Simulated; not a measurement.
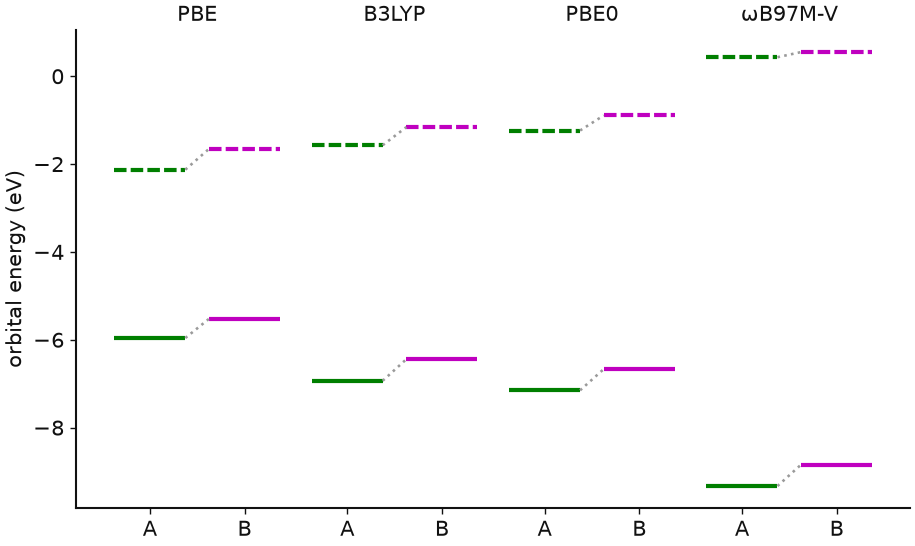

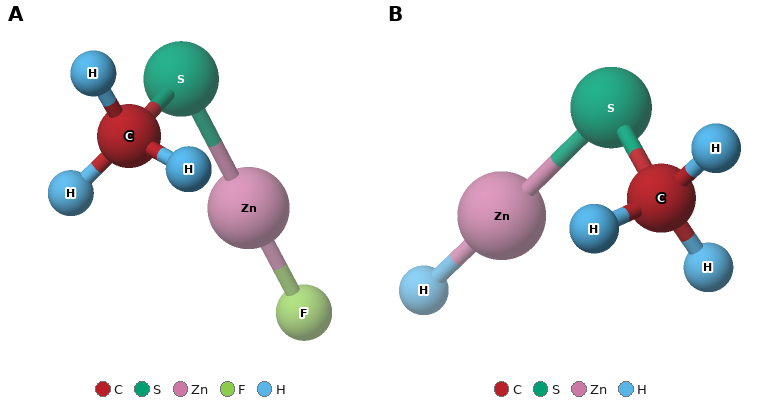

One change: A, CH₃FSZn (SMILES C[S][Zn][F]), becomes B, CH₄SZn (SMILES C[S][ZnH]). F on Zn is replaced by H. HOMO (solid) and LUMO (dashed) computed in def2-TZVPP at PBE0-D4/def2-TZVP geometries, both minima by their frequencies, gas phase. Empty levels above zero depend strongly on the basis.

What does the change do to HOMO and LUMO?

PBE: the HOMO rises by 0.44 eV, the LUMO rises by 0.47 eV, and the separation goes from 3.83 to 3.87 eV. B3LYP: the HOMO rises by 0.49 eV, the LUMO rises by 0.41 eV, and the separation goes from 5.36 to 5.28 eV. PBE0: the HOMO rises by 0.48 eV, the LUMO rises by 0.34 eV, and the separation goes from 5.92 to 5.78 eV. ωB97M-V: the HOMO rises by 0.49 eV, the LUMO rises by 0.12 eV, and the separation goes from 9.76 to 9.39 eV.

Do the functionals agree on the effect?

They agree on the direction for both levels; the HOMO shift lies between 0.44 and 0.49 eV and the LUMO shift between 0.12 and 0.47 eV, while the separations themselves differ by up to 5.9 eV between functionals.

Caveats: one conformer of each flexible molecule.
